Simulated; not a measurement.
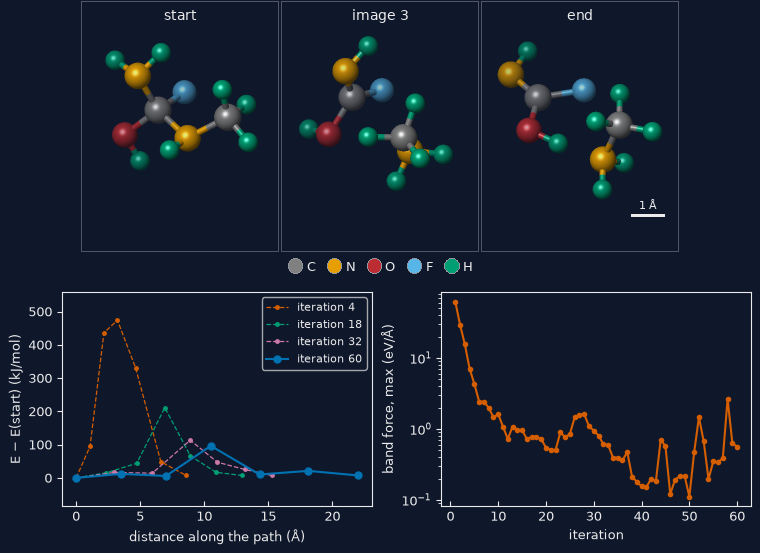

A nudged-elastic-band calculation for C2H7FN2O. Images are numbered from 0 (start) to 6 (end). The plot follows the band through its iterations. A ball-and-stick model, seen at a tilt.

All numbers below come from RKS PBE-D4/cc-pVDZ. Settings: 5 movable images; climbing image; force threshold 0.05 eV/Å; iteration limit 60; starting path through a guess of the saddle point.

**How did the profile develop, and is the result final?**

The result isn't final. The band hadn't converged when the run stopped after 60 iterations. The largest component of the band force went from 63 to 0.57 eV/Å. The barrier read from it is provisional: over the last two iterations the highest image moved from 100.4 kJ/mol to 96.4 kJ/mol. The first iteration put the highest image at 1725.9 kJ/mol. The highest point, image 3, lies 96.4 kJ/mol above the start and 89.0 kJ/mol above the end; the end is at +7.4 kJ/mol relative to the start. The profile has 3 maxima (images 1, 3, 5) with a dip at image 2, 4 (+5.8 kJ/mol, +10.4 kJ/mol), which on an unconverged band is provisional.

The PBE-D4/cc-pVDZ path search behind this (13 atoms in its input) lasted 7.7 min of wall time on 2 threads of Intel Xeon Platinum 8488C (Sapphire Rapids), with a peak memory of 0.19 GiB. The host was shared, so the time is rough. The program was a development build.
